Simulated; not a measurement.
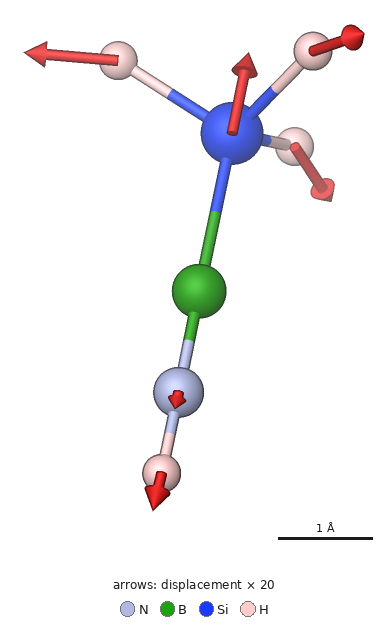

A relaxation of BSiNH₄. The starting structure is drawn; red arrows show the displacements, magnified 20 times. The two geometries are superimposed by the best rigid fit.

The picture is a ball-and-stick view, seen from a free direction.

The run was meant to prepare an end point of a later path (hydrogen shift) calculation, from a guessed geometry; whether the relaxed structure still is that end point isn't judged here.

The calculation used UKS PBE-D4/6-31G*. (collinear spin; force threshold 0.02 eV/Å; at most 50 steps)

Question: What did the optimiser do to the structure, and how much energy did it gain?

Answer: The largest moves after the best rigid fit, 0.051 Å, are those of H atoms. Largest moves by element: H 0.051 Å, Si 0.050 Å, N 0.010 Å, B 0.002 Å. Among the contacts that change: B–Si 1.931 → 1.979 Å, H–Si 1.474 → 1.500 Å, H–N 0.991 → 1.003 Å, B–N 1.242 → 1.253 Å. Among the angles between lasting bonds that change: H–Si–H 105.6° → 108.5°, B–Si–H 113.1° → 110.4°. After 2 geometry steps the energy has fallen by 1.50 kcal/mol. Largest force component: 0.49 eV/Å at the start, 0.014 eV/Å at the end.

Cost: the PBE-D4/6-31G* relaxation behind this (7 atoms in its input) took 3.9 s of wall time on one thread of Intel Xeon 6975P-C (Granite Rapids), with a peak memory of 0.15 GiB. Launch command: `dft run input.yaml --threads 1 --pin off --max-ram 2048MiB --backend cpu --events-out ev --progress --plain --runs-dir out`. The host was shared with other jobs. The program was a development build.
